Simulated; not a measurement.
# 2H-CrOSe bilayer (AA) in a perpendicular field

What dipole does a perpendicular field induce in the 2H-CrOSe bilayer (AA)? A positive field points along +c.

Calculated with an electronic-structure code; plane-wave DFT, PBE-D3(BJ), built-in PAW (set soft_1); PAW set soft_1, in the first sound run; inputs show where later runs differ.

## Step 1: The structure

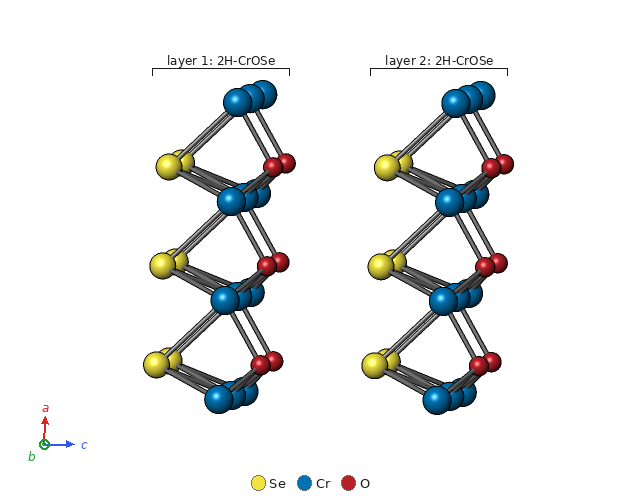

Start, viewed from the side, with the c axis across the page; selenium yellow, chromium blue, oxygen red. 3×2×1 cells are drawn. Bonds to atoms that aren't drawn are left out. Some periodic images of atoms are drawn too.

The cell holds 6 atoms: 2 Se, 2 Cr and 2 O. Cell: a = 2.927 Å, b = 2.927 Å, c = 47.975 Å, α = 90.0°, β = 90.0°, γ = 120.0°. Regions: layer 1: 2H-CrOSe, 3 atoms (1 Se, 1 Cr and 1 O); layer 2: 2H-CrOSe, 3 atoms (1 Se, 1 Cr and 1 O). Vacuum lies along c.

## Step 2: Relaxing the slab

The starting cell is a guess, so the in-plane lattice and the atoms are relaxed first, with the slab cut off from its images along the normal.

input.yaml reads:

```yaml
crystal:
  lattice:
    - [2.926782, 0.0, 0.0]
    - [-1.463391, 2.5346675633, 0.0]
    - [0.0, 0.0, 47.9749512757]
  atoms:
    - { symbol: Se, position: [0.3333333333, 0.6666666667, 0.4116731643] }
    - { symbol: Cr, position: [0.0, 0.0, 0.4492534327] }
    - { symbol: O, position: [0.3333333333, 0.6666666667, 0.4687336837] }
    - { symbol: Se, position: [0.3333333333, 0.6666666667, 0.5312663163] }
    - { symbol: Cr, position: [0.0, 0.0, 0.5688465847] }
    - { symbol: O, position: [0.3333333333, 0.6666666667, 0.5883268357] }
  periodic: [true, true, false]
kpoints:
  mp_grid: { grid: [12, 12, 1] }
hamiltonian:
  xc: pbe
  dispersion: d3bj
  pseudopotentials: { kind: paw, paw: { folder: soft_1 } }
scf:
  occupations: { method: fermi_dirac, width: 0.05 }
  convergence: { dr2_threshold: 1.0e-09 }
relax:
  f_tol: 0.004
  max_steps: 90
  cell: {}
output:
  write_potential: true
  write_density: true
  volumetric_format: npy
```

Launch:

```sh
dft run input.yaml --threads 4 --pin off --max-ram 6144MiB --backend cpu --events-out ev --progress --plain --runs-dir out
```

Numbers of over 12 decimals in the logs are rounded to 6 here.

The program printed:

```text
Warning: relax.cell: scf.convergence.dr2_threshold = 1e-9 eV is looser than the 1.75786146917e-10 eV advised for a relaxation that steers and ends on the stress (1e-10 eV for each atom of the cell: 6, times the square of relax.cell.stress_2d_tol = 0.05 N/m over 18.5 Å (the atoms' height at the walk's start and 5 Å past either face), 2.706e-2 GPa, over a crystal's default 0.05). What an SCF threshold leaves in a stress goes as its square root, and in the free energy as the threshold itself, and one threshold admits the most on a small cell: [figures from the program's tests cut] Set scf.convergence.dr2_threshold to 1.75786146917e-10 eV or tighter. [rest of the remark cut]
Engine: dft, x86_64-unknown-linux-gnu
Pseudopotentials: kind: paw
Pseudopotential: Se, paw, valence charge 16, recommended cutoff 420 eV (normal), soft_1/Se.paw
Pseudopotential: Cr, paw, valence charge 14, recommended cutoff 420 eV (normal), soft_1/Cr.paw
Pseudopotential: O, paw, valence charge 6, recommended cutoff 420 eV (normal), soft_1/O.paw
Functional definition: PBE
  parameter kappa = 0.804
  parameter beta = 0.066725
  exchange = pbe_x(kappa = kappa, mu = beta*pi^2/3)
  correlation = pbe_c(beta = beta)
Crystal: 6 atoms, lattice volume = 355.898 Å³
Basis set: ecut = 420 eV, 6893 PW (Γ), exchange–correlation on 40×40×648 points (8 copies of the dense FFT grid, shifted against one another)
Bands: 44, of which v1, the nominal top of the filled ones, is band 36 counted from 1 (35 counted from 0)
Symmetry: 6 space group operations
Space group: P3m1 (ITA 156), of the structure as read, at distance tolerance 7.1e-5 Å
k-points: 19 of 144 (time reversal used)
Non-local potential: Se, projectors of the file, l = 0: 2, l = 1: 2, l = 2: 3, l = 3: 1
Non-local potential: Cr, projectors of the file, l = 0: 3, l = 1: 2, l = 2: 3, l = 3: 1
Non-local potential: O, projectors of the file, l = 0: 2, l = 1: 2, l = 2: 1
PAW form: soft (Blöchl's): semilocal exchange-correlation on the pseudo side does not see the compensation charge
PAW one-centre angular grid: Se, 590 points (default); XC on 64 Gauss nodes
PAW one-centre angular grid: Cr, 590 points (default); XC on 64 Gauss nodes
PAW one-centre angular grid: O, 110 points (default); XC on 64 Gauss nodes
Initial density: superposition of atomic densities (neutral atoms: chi_scale 0, normalization atom)
Initial wavefunctions: pseudopotential atomic-orbital guess
Functional: x = pbe(κ = 0.804, μ = 0.219515), c = pbe(β = 0.066725)
SCF iter   1: F=—  HF=-18840.700525 eV  |F-HF|=—  |Δ(HF+E_count)|=         —  Δρ=1.23e-1  dr2=5.83e1  ethr=3.10e-3  ⟨swp⟩=16.4  Hψ=5434  notcnv=0
preconditioner: auto → Resta (q_TF=auto, 2.090 Å⁻¹)  ε∞=2.6  [insulator: Δε(μ)=0.635 eV  Ē_g=8.766 eV  σ=0.050 eV  W_gap=0.99  n_scr=30 (ndim 8)  ℏωp=11.1 eV  f_vac=0.750  D(μ)=0.01/eV (n_scr^D=0)  ε∞_Penn≈2.6  vacuum switching on, ρ_ref=5.6e-3 e/Å³]
SCF iter   2: F=—  HF=-18862.263430 eV  |F-HF|=—  |Δ(HF+E_count)|=    2.16e1  Δρ=3.03e-1  dr2=4.03e2  ethr=3.10e-3  ⟨swp⟩=5.4  Hψ=2940  notcnv=0  recentre
preconditioner: auto → LDOS  [metal: Δε(μ)=0.048 eV  Ē_g=7.675 eV  σ=0.050 eV  W_gap=0.23  n_scr=30 (ndim 8)  ℏωp=11.8 eV  f_vac=0.752  D(μ)=3.59/eV (n_scr^D=20)  β→1.0]
SCF iter   3: F=—  HF=-18833.778323 eV  |F-HF|=—  |Δ(HF+E_count)|=    2.85e1  Δρ=6.96e-2  dr2=2.09e1  ethr=3.10e-3  ⟨swp⟩=5.1  Hψ=2737  notcnv=0  defer=20
SCF iter   4: F=—  HF=-18833.053446 eV  |F-HF|=—  |Δ(HF+E_count)|=   7.25e-1  Δρ=4.49e-2  dr2=7.18e1  ethr=3.10e-3  ⟨swp⟩=5.8  Hψ=2262  notcnv=0  defer=3  recentre
SCF iter   5: F=—  HF=-18830.631445 eV  |F-HF|=—  |Δ(HF+E_count)|=    2.42e0  Δρ=1.54e-2  dr2=1.24e0  ethr=3.10e-3  ⟨swp⟩=4.8  Hψ=1785  notcnv=0  defer=1
SCF iter   6: F=—  HF=-18831.164571 eV  |F-HF|=—  |Δ(HF+E_count)|=   5.33e-1  Δρ=3.76e-2  dr2=8.99e0  ethr=1.73e-3  ⟨swp⟩=3.6  Hψ=2139  notcnv=0  defer=12  recentre
SCF iter   7: F=—  HF=-18830.471554 eV  |F-HF|=—  |Δ(HF+E_count)|=   6.93e-1  Δρ=7.29e-3  dr2=7.32e-1  ethr=1.73e-3  ⟨swp⟩=3.2  Hψ=1678  notcnv=0  defer=12
SCF iter   8: F=—  HF=-18830.453716 eV  |F-HF|=—  |Δ(HF+E_count)|=   1.78e-2  Δρ=4.20e-3  dr2=1.65e-1  ethr=1.02e-3  ⟨swp⟩=2.1  Hψ=1203  notcnv=0  defer=12
SCF iter   9: F=—  HF=-18830.445981 eV  |F-HF|=—  |Δ(HF+E_count)|=   7.73e-3  Δρ=1.02e-3  dr2=6.36e-3  ethr=2.30e-4  ⟨swp⟩=2.9  Hψ=1333  notcnv=0  defer=12
SCF iter  10: F=—  HF=-18830.446434 eV  |F-HF|=—  |Δ(HF+E_count)|=   4.53e-4  Δρ=2.04e-4  dr2=1.22e-4  ethr=8.83e-6  ⟨swp⟩=2.5  Hψ=1311  notcnv=0  defer=12
SCF iter  11: F=—  HF=-18830.446643 eV  |F-HF|=—  |Δ(HF+E_count)|=   2.09e-4  Δρ=7.45e-5  dr2=4.77e-5  ethr=1.69e-7  ⟨swp⟩=3.4  Hψ=1689  notcnv=0  defer=12
SCF iter  12: F=—  HF=-18830.446594 eV  |F-HF|=—  |Δ(HF+E_count)|=   4.93e-5  Δρ=5.98e-5  dr2=1.86e-5  ethr=6.62e-8  ⟨swp⟩=2.7  Hψ=1137  notcnv=0  defer=12
SCF iter  13: F=—  HF=-18830.446593 eV  |F-HF|=—  |Δ(HF+E_count)|=   8.51e-7  Δρ=1.31e-5  dr2=8.78e-7  ethr=2.58e-8  ⟨swp⟩=2.4  Hψ=1144  notcnv=0  defer=12
SCF iter  14: F=—  HF=-18830.446734 eV  |F-HF|=—  |Δ(HF+E_count)|=   1.41e-4  Δρ=5.42e-6  dr2=1.15e-7  ethr=1.22e-9  ⟨swp⟩=3.1  Hψ=1536  notcnv=0  defer=12
SCF iter  15: F=—  HF=-18830.446734 eV  |F-HF|=—  |Δ(HF+E_count)|=   3.32e-7  Δρ=1.85e-6  dr2=2.78e-8  ethr=1.60e-10  ⟨swp⟩=2.8  Hψ=1557  notcnv=0  defer=12
SCF iter  16: F=—  HF=-18830.446734 eV  |F-HF|=—  |Δ(HF+E_count)|=   1.02e-7  Δρ=5.72e-7  dr2=2.91e-9  ethr=3.87e-11  ⟨swp⟩=2.8  Hψ=1300  notcnv=0  defer=12
SCF iter  17: F=-18830.446735 eV  HF=-18830.446735 eV  |F-HF|=1.09e-8  |Δ(HF+E_count)|=   1.15e-8  Δρ=1.49e-7  dr2=7.57e-11  ethr=1.39e-12  ⟨swp⟩=12.0  Hψ=6188  notcnv=0
SCF 1 converged in 17 iterations: F = -18830.446735 eV  dr2 = 7.57e-11
  greatest PAW one-centre occupation: 1.000 electrons in one spin orbital (limit 2), on the Cr atom at site 4 (counted from 0), in its partial waves of l = 0
relax step   1: F+E_penalty+E_count = -18830.44673451 eV  Δ(F+E_penalty+E_count) = +0.000e0 eV  max|allowed force component| = 1.115e0 eV/Å  Δτ_max = 0.0000 Å  P = -2.756 N/m  Ω = 355.898 Å³  fix = [c, alpha, beta]  reactions: c -0.000 N/m  (17 SCF iters, accepted)
Crystal: 6 atoms, lattice volume = 350.746 Å³
Basis set: ecut = 420 eV, 6833 PW (Γ), exchange–correlation on 40×40×648 points (8 copies of the dense FFT grid, shifted against one another)
Initial density: handed on by an earlier stage of this run
Initial wavefunctions: those handed on with the density
iter 1 solved again at ethr=1.10e-3 eV; its pass at ethr=3.10e-3 eV (dr2=7.90e-1 eV) is discarded
[...]
SCF 3 converged in 13 iterations: F = -18830.538753 eV  dr2 = 1.15e-11
relax step   3: F+E_penalty+E_count = -18830.53875332 eV  Δ(F+E_penalty+E_count) = -2.732e-2 eV  max|allowed force component| = 2.910e-1 eV/Å  Δτ_max = 0.0877 Å  P = +1.842 N/m  Ω = 347.684 Å³  energy of the carried Pulay correction = +2.538e-3 eV  fix = [c, alpha, beta]  reactions: c +0.000 N/m  (13 SCF iters, accepted)
[...]
relax step   4: F+E_penalty+E_count = -18830.53215512 eV  Δ(F+E_penalty+E_count) = +6.598e-3 eV  max|allowed force component| = 5.149e-1 eV/Å  Δτ_max = 0.0366 Å  P = -0.953 N/m  Ω = 349.120 Å³  energy of the carried Pulay correction = +2.090e-3 eV  fix = [c, alpha, beta]  (12 SCF iters, rejected (line search))
[...]
relax step   5: F+E_penalty+E_count = -18830.54421165 eV  Δ(F+E_penalty+E_count) = -5.458e-3 eV  max|allowed force component| = 3.275e-2 eV/Å  Δτ_max = 0.0181 Å  P = +0.140 N/m  Ω = 349.417 Å³  energy of the carried Pulay correction = +1.997e-3 eV  fix = [c, alpha, beta]  reactions: c +0.000 N/m  (11 SCF iters, accepted)
[...]
relax step   6: F+E_penalty+E_count = -18830.54451342 eV  Δ(F+E_penalty+E_count) = -3.018e-4 eV  max|allowed force component| = 1.139e-2 eV/Å  Δτ_max = 0.0242 Å  P = +0.057 N/m  Ω = 349.580 Å³  energy of the carried Pulay correction = +1.946e-3 eV  fix = [c, alpha, beta]  reactions: c +0.000 N/m  (11 SCF iters, accepted)
[...]
relax step   7: F+E_penalty+E_count = -18830.54452781 eV  Δ(F+E_penalty+E_count) = -1.439e-5 eV  max|allowed force component| = 5.791e-3 eV/Å  Δτ_max = 0.0053 Å  P = -0.001 N/m  Ω = 349.670 Å³  energy of the carried Pulay correction = +1.918e-3 eV  fix = [c, alpha, beta]  reactions: c -0.000 N/m  (9 SCF iters, accepted)
[...]
relax step   8: F+E_penalty+E_count = -18830.54452874 eV  Δ(F+E_penalty+E_count) = -9.373e-7 eV  max|allowed force component| = 7.772e-4 eV/Å  Δτ_max = 0.0008 Å  P = +0.001 N/m  Ω = 349.673 Å³  energy of the carried Pulay correction = +1.918e-3 eV  fix = [c, alpha, beta]  reactions: c +0.000 N/m  (7 SCF iters, accepted)
Initial wavefunctions: pseudopotential atomic-orbital guess (no wavefunctions were taken with the density)
iter 1 solved again at ethr=3.08e-7 eV; its pass at ethr=3.10e-3 eV (dr2=2.22e-4 eV) is discarded
SCF iter   1: F=—  HF=-18830.542619 eV  |F-HF|=—  |Δ(HF+E_count)|=         —  Δρ=4.06e-5  dr2=8.99e-7  ethr=3.08e-7  ⟨swp⟩=6.2  Hψ=8661  notcnv=0
SCF iter   2: F=—  HF=-18830.542721 eV  |F-HF|=—  |Δ(HF+E_count)|=   1.02e-4  Δρ=3.70e-5  dr2=4.82e-6  ethr=1.25e-9  ⟨swp⟩=4.2  Hψ=2218  notcnv=0
SCF iter   3: F=—  HF=-18830.542720 eV  |F-HF|=—  |Δ(HF+E_count)|=   8.46e-7  Δρ=2.00e-5  dr2=2.39e-6  ethr=1.25e-9  ⟨swp⟩=2.9  Hψ=1583  notcnv=0
SCF iter   4: F=—  HF=-18830.542721 eV  |F-HF|=—  |Δ(HF+E_count)|=   3.63e-7  Δρ=7.77e-6  dr2=7.70e-7  ethr=1.25e-9  ⟨swp⟩=2.5  Hψ=1191  notcnv=0
SCF iter   5: F=—  HF=-18830.542721 eV  |F-HF|=—  |Δ(HF+E_count)|=   7.19e-8  Δρ=2.59e-6  dr2=5.52e-8  ethr=1.07e-9  ⟨swp⟩=1.2  Hψ=879  notcnv=0
SCF iter   6: F=—  HF=-18830.542721 eV  |F-HF|=—  |Δ(HF+E_count)|=   4.17e-8  Δρ=5.64e-7  dr2=3.14e-9  ethr=7.67e-11  ⟨swp⟩=2.6  Hψ=1278  notcnv=0
SCF iter   7: F=—  HF=-18830.542721 eV  |F-HF|=—  |Δ(HF+E_count)|=   1.96e-8  Δρ=4.17e-7  dr2=1.99e-9  ethr=4.36e-12  ⟨swp⟩=3.1  Hψ=1696  notcnv=0
SCF iter   8: F=-18830.542721 eV  HF=-18830.542721 eV  |F-HF|=2.50e-9  |Δ(HF+E_count)|=   9.45e-9  Δρ=9.57e-8  dr2=1.37e-10  ethr=1.39e-12  ⟨swp⟩=11.3  Hψ=6269  notcnv=0
SCF 9 converged in 8 iterations: F = -18830.542721 eV  dr2 = 1.37e-10
relax step   9: F+E_penalty+E_count = -18830.54272089 eV  Δ(F+E_penalty+E_count) = +1.808e-3 eV  max|allowed force component| = 9.783e-4 eV/Å  Δτ_max = 0.0000 Å  P = -0.037 N/m  Ω = 349.673 Å³  fix = [c, alpha, beta]  reactions: c -0.000 N/m  stress off target by 3.72e-2 N/m on what of the cell is left free  SCF on the basis re-selected at this cell (its energy is not comparable with the rows above)  (8 SCF iters)
basis re-selected at this cell: Δ(F+E_penalty+E_count) = +1.808e-3 eV, ΔP = -0.039 N/m vs the last step (what re-selecting the basis moved, of the pressure what is left beyond the Pulay correction that the steps carried, after the strain that the cell walked since its last selection, with what the two solves' SCF thresholds leave and, on support functions, any second-order correction that the steps lacked; it is no m [...]
WARN: The output density's exchange-correlation potential varies sharply where the density is thin. Do not read a vacuum level from v_tot or v_xc, or from such a field of the output density. On a cell that repeats whose density bears no net charge and no dipole along the vacuum's axis use v_es (v_loc + v_h of the components); under efield.dipole_correction with no amplitude use v_es + v_field, which holds any externa [...]
SCF converged after 8 iterations
Free energy (F): -18830.542721 eV
Harris-Foulkes:  -18830.542721 eV  (|F-HF|=2.50e-9)
Internal energy: -18830.523386 eV  (E = F + TS)
E sigma→0 (E₀):  -18830.533053 eV
Entropy (-TS):   -0.019335 eV (-3.222 meV/atom)
Fermi energy:    -5.184448 eV
--- Per-component energies (eV) ---
  E_band       = -2411.332864
  E_kinetic    = 1164.375255
  E_local      = -549236.410380  (includes V_loc(G=0)·N_el)
  E_nonlocal   = -521.060918
  E_hartree    = 273919.333365
  E_xc         = -546.677044
  E_vxc        = -660.529464  (∫ρ·V_xc dr)
  E_paw        = -7018.990199  (= ΣΔE_a)
  E_vpaw       = -996.377760  (= ΣTr[D̂ρ^β])
  E_aug_tail   = 0.002683  (compensation charges beyond the density's cutoff)
  E_ewald      = 263410.411919
  E_disp       = -1.508067  (pairwise vdW)
  E_smearing   = -0.019335  (= −TS)
  E_closure    = -0.000000  (closes the sum)
  Σ components = -18830.542721   (vs F -18830.542721, Δ=0.00e0)
--- Forces (eV/Å), atoms counted from 1 ---
  atom   1  Se     0.00000000    -0.00000000    -0.00047015
  atom   2  Cr    -0.00000000     0.00000000     0.00097845
  atom   3  O      0.00000000    -0.00000000    -0.00039230
  atom   4  Se     0.00000000    -0.00000000    -0.00053568
  atom   5  Cr    -0.00000000     0.00000000     0.00044420
  atom   6  O      0.00000000    -0.00000000    -0.00002367
  max |Σ_I F_I| component: 8.60e-7 eV/Å
--- 2D stress c σ (N/m, compression-positive) ---
       -0.037202       0.000000      -0.000000
        0.000000      -0.037202      -0.000000
       -0.000000      -0.000000      -0.000000
  P = ½ c Tr σ = -0.0372 N/m
--- Band table (eV; the first three rows and the last of 19) ---
  k-point 0: bands = [... 32 lower, -6.4815, -6.4815, -5.1840, -4.9260, -3.7902, -3.7902, -3.5216, -3.5216, ... 4 higher]
  k-point 1: bands = [... 32 lower, -6.6767, -6.5537, -5.2888, -5.0348, -3.8389, -3.7606, -3.5790, -3.4942, ... 4 higher]
  k-point 2: bands = [... 32 lower, -6.8855, -6.7040, -5.6375, -5.3865, -4.1861, -4.0169, -3.7833, -3.6544, ... 4 higher]
  k-point 18: bands = [... 32 lower, -8.1005, -7.5347, -6.4096, -6.2810, -5.2364, -5.1456, -4.1886, -3.9955, ... 4 higher]
  the weakly bound empty levels are not read free of the cell's end (no_gap_told)
--- Relaxed structure (8 steps of the walk, 7 accepted, 1 SCFs on fresh bases) ---
  F+E_penalty+E_count = -18830.54272089 eV   max|allowed force component| = 9.783e-4 eV/Å   (the final SCF, on the basis selected at the relaxed cell)
  cell:  # Å, volume = 349.6733 Å³
    - [2.901073, 0, 0]
    - [-1.450536, 2.512403, 0]
    - [0, 0, 47.9749512757]
  atoms:
    - { symbol: Se, position: [0.333333, 0.666667, 0.411341] }
    - { symbol: Cr, position: [-3.9668313012198204e-18, -3.700743415524896e-17, 0.447074] }
    - { symbol: O, position: [0.333333, 0.666667, 0.468336] }
    - { symbol: Se, position: [0.333333, 0.666667, 0.532804] }
    - { symbol: Cr, position: [1.4847791348273753e-19, -3.700743415524894e-17, 0.568928] }
    - { symbol: O, position: [0.333333, 0.666667, 0.589617] }
```

The job ended after 3.8 min (4 threads of AMD EPYC 7571, shared host; peak memory 0.91 GiB).

Relaxation path:

| step | energy less that of the first step (eV) | largest force component (eV/Å) | volume (Å³) |
| --- | --- | --- | --- |
| 1 | 0.0000 | 1.1149 | 355.90 |
| 2 | -0.0647 | 0.6274 | 350.75 |
| 3 | -0.0920 | 0.2910 | 347.68 |
| 4 | -0.0854 | 0.5149 | 349.12 |
| 5 | -0.0975 | 0.0328 | 349.42 |
| 6 | -0.0978 | 0.0114 | 349.58 |
| 7 | -0.0978 | 0.0058 | 349.67 |
| 8 | -0.0978 | 0.0008 | 349.67 |
| 9* | -0.0960 | 0.0010 | 349.67 |

Relaxation steps marked * repeat the geometry before them on a plane-wave basis chosen anew for their cell, so energy and pressure can jump there. Relaxation step 4 was tried and not accepted.

The run keeps the 6 symmetry operations that it works with, so distortions that break them were not tested.

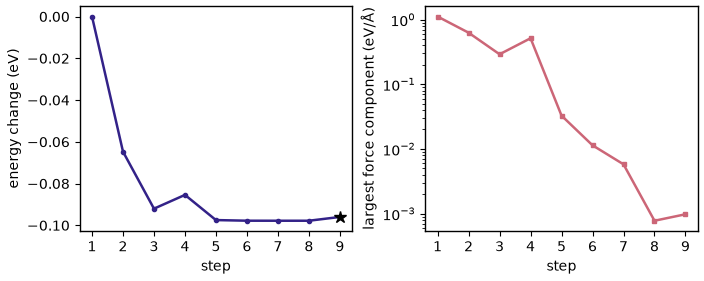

Energy and largest force along the relaxation. Stars mark steps on a basis chosen anew.

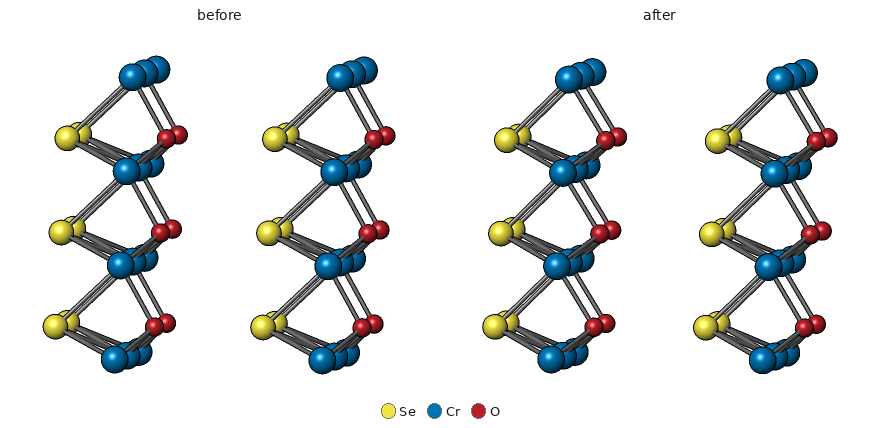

The structure before and after the relaxation, drawn at the same scale. Bonds to atoms that aren't drawn are left out.

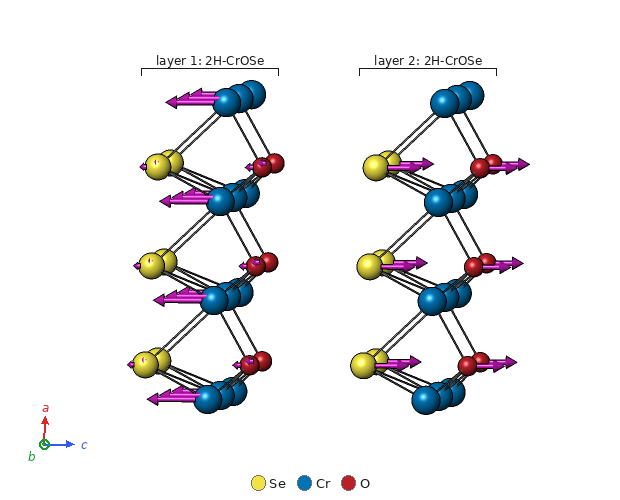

Displacements in the relaxation, exaggerated, measured against the changing cell; the longest in the cell stands for 0.10 Å. Bonds to atoms that aren't drawn are left out. 3×2×1 cells are drawn. Some periodic images of atoms are drawn too.

| cell as run | before | after | change |
| --- | --- | --- | --- |
| a (Å) | 2.927 | 2.901 | -0.9 % |
| b (Å) | 2.927 | 2.901 | -0.9 % |

The atoms that moved most (Å, along periodic axes as changes of fractional coordinates times the final cell, across vacuum about the mean position):

| atom | dx | dy | dz | length |
| --- | --- | --- | --- | --- |
| Cr2 | 0.000 | 0.000 | -0.105 | 0.105 |
| Se4 | 0.000 | 0.000 | 0.074 | 0.074 |
| O6 | 0.000 | 0.000 | 0.062 | 0.062 |
| O3 | 0.000 | 0.000 | -0.019 | 0.019 |
| Se1 | 0.000 | 0.000 | -0.016 | 0.016 |

The relaxed structure:

```xyz
6
Lattice="2.9011 0.0000 0.0000 -1.4505 2.5124 0.0000 0.0000 0.0000 47.9750" Properties=species:S:1:pos:R:3
Se    0.0000    1.6749   19.7341
Cr    0.0000    0.0000   21.4483
O     0.0000    1.6749   22.4684
Se    0.0000    1.6749   25.5612
Cr    0.0000    0.0000   27.2943
O     0.0000    1.6749   28.2869
```

Numbers from this step:

- energy at zero smearing: -18830.5331 eV

The lattice constant a goes from 2.927 to 2.901 Å.

(Continued in part 2 of 4.)

[Logs are printed without paths, hosts, clocks, repeated set-up lines and the standing remarks that a program may print on its own settings, such as how far it seeks lower states.]

[Hosts, paths, dates, database ids (printed as entryN), source tags and the programs' standing remarks are cut or masked in the printed files.]

[Maps of the electrostatic potential energy from the program leave out the sawtooth potential of an applied field or a dipole correction, so their vacuum need not be flat; planar profiles and work functions include it.]
